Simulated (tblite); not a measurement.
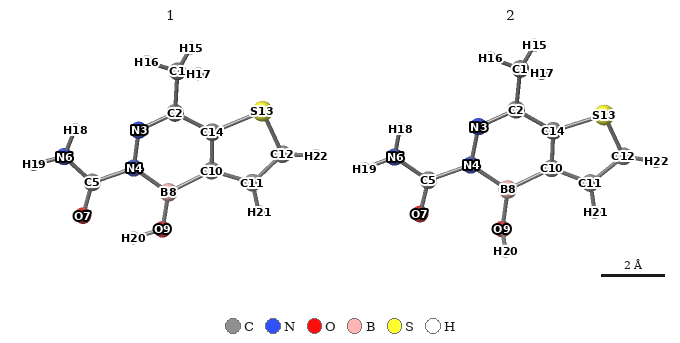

Two geometries of C₇H₈BN₃O₂S, drawn at one scale. One is the start of a relaxation, the other its converged end. A ball-and-stick model, seen at a tilt.

Theory: tblite, GFN2-xTB geometry optimisation, gas phase. 

Question: Which one is relaxed?

Answer: Structure 1 is the relaxed one. H20 moves most after the best rigid fit: 1.23 Å. By element the largest moves are H 1.23 Å, N 0.31 Å, O 0.18 Å, C 0.16 Å, S 0.14 Å, B 0.11 Å. Among the contacts that change: B8–O9 1.456 → 1.331 Å, C5–N6 1.426 → 1.343 Å, N4–B8 1.535 → 1.466 Å, N3–N4 1.427 → 1.361 Å. Among the angles between lasting bonds that change: B8–O9–H20 104.5° → 112.4°, S13–C12–H22 126.0° → 118.7°, N4–C5–N6 121.1° → 114.6°. Groups turn about B8–O9 by about 90°. Over 87 geometry steps the energy falls by 1.998 eV.

Run time: the GFN2-xTB geometry optimisation behind this (22 atoms in its input) took 0.9 s of wall time on one thread of Arm Neoverse V2, with a peak memory of 0.18 GiB. The host was shared with other jobs, which can slow a run.
